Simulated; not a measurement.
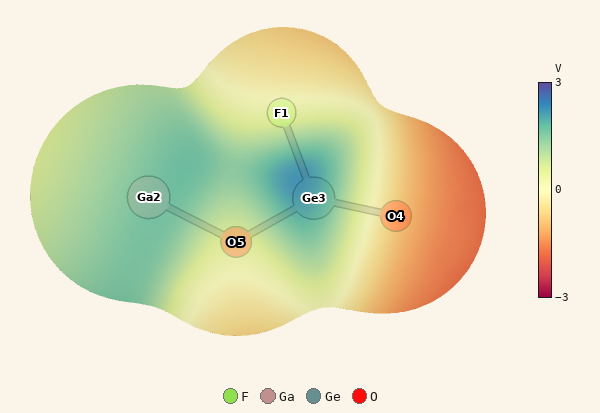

The picture shows: FGaGeO₂. The molecular electrostatic potential painted on the density surface at 0.001 e/bohr³, seen across its widest extent; the colour scale runs from red (negative) to blue (positive).

Geometry: PBE0-D3(BJ)/pcseg-1.

The calculation used an electronic-structure code, isolated molecule in a Gaussian basis; Kohn-Sham density functional theory, functional PBE0.

```xyz
5

F     0.1513   -1.0463    1.6173
Ga   -1.2367   -2.7361   -0.5466
Ge   -1.2923   -0.0660    1.2538
O    -1.6098    1.3601    2.0067
O    -2.0067   -1.0819    0.0406
```

Where is the surface potential most negative and most positive?

The most negative region (about −1.8 V) lies over O4, the most positive (about +2.2 V) over Ge3. O4 is a likely acceptor of a hydrogen bond.

Timing: the run behind this (5 atoms in its input) took 42 s (wall time) on one thread of AMD EPYC (Zen 3). The host was shared with other jobs. The program was a development build.
